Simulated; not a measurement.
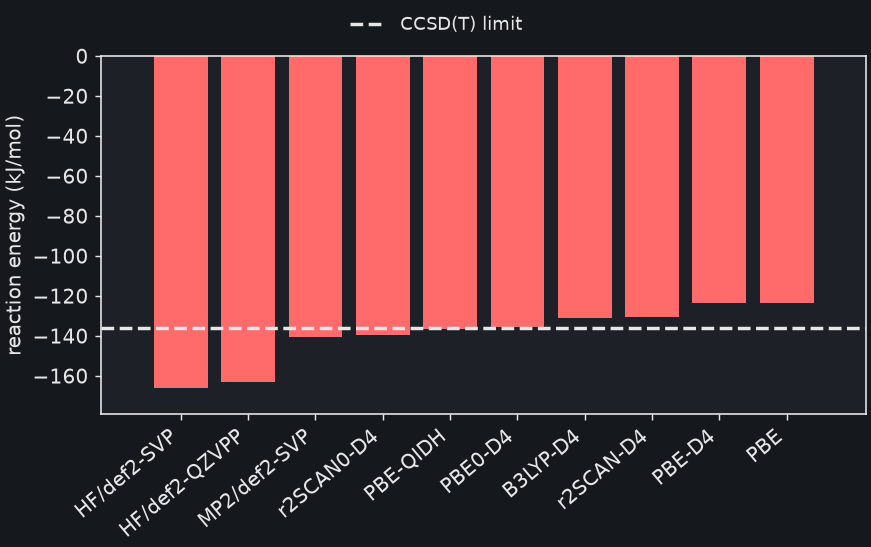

Electronic reaction energy of ZnNH₂Br ([NH2][Zn][Br]) + HBr (Br) → ZnBr₂ ([Br][Zn][Br]) + NH₃ (N) (SMILES in brackets) at several levels (functionals in def2-TZVPP unless a basis is named), isolated molecules at PBE0-D4 triple-zeta geometries, minima by their frequencies, no zero-point or thermal terms. The line is frozen-core CCSD(T) at the basis limit (MP2 extrapolated from triple and quadruple zeta, plus CCSD(T) less MP2 in a smaller set). Choice of cores on heavy atoms: Zn/Cu 3s3p. PBE-QIDH holds a correlation term that converges slowly with the basis, so part of the distance to the limit is basis error. No dispersion term is added to PBE-QIDH and PBE. The distance of HF/def2-SVP and MP2/def2-SVP to the limit includes basis error. The limit lies 10.0 kJ/mol from CCSD(T)/def2-TZVPP, so the line itself is uncertain by a part of that.

### Which level comes closest to the line (CCSD(T) limit), and which misses most?

Closest PBE-QIDH (−136.6 kJ/mol) and PBE0-D4 (−135.3 kJ/mol), against −135.9 kJ/mol; farthest HF/def2-SVP (−165.9 kJ/mol).

### What do zero-point energy and temperature add?

Zero-point change 12.1 kJ/mol; at 298.15 K and 1 bar the CCSD(T) limit plus thermal terms gives an enthalpy of reaction of −123.4 and a free energy of −119.2 kJ/mol (harmonic PBE0-D4 modes, ideal gas).

Caveats: no scalar relativity up to krypton; outer-core shells are correlated without core-valence functions, which makes the correlated values less sure.
